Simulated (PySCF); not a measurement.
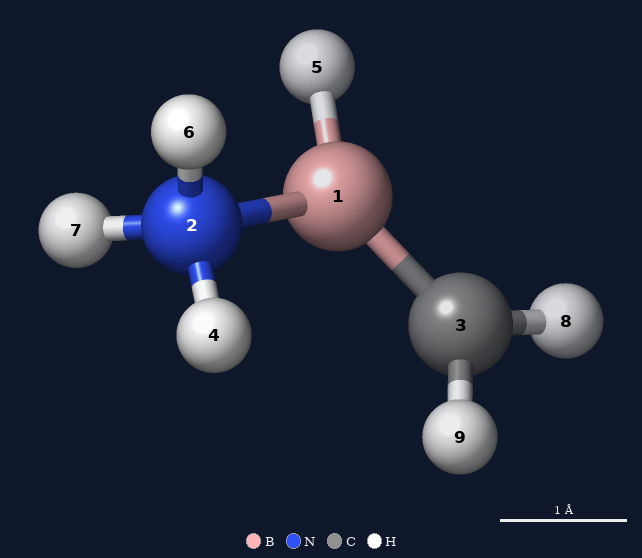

The geometry was computed by an optimisation with PBE0-D4/def2-TZVP. No frequency run is at hand to confirm it as a minimum.

**What is the geometry at C3?**

C3 has 3 neighbours (B1 at 1.42, H8 at 1.09, H9 at 1.09 Å); the arrangement is trigonal planar.

**What is the geometry at N2?**

N2 has 4 neighbours (B1 at 1.61, H4 at 1.02, H6 at 1.02, H7 at 1.02 Å); the arrangement is tetrahedral.

**Describe the coordination of atom 1.**

B1 has 3 neighbours (N2 at 1.61, C3 at 1.42, H5 at 1.20 Å); the arrangement is trigonal planar.

The PBE0-D4/def2-TZVP run behind this (9 atoms in its input) took 2.5 min of wall time on 4 threads of Arm Neoverse V1. The host was shared with other jobs.
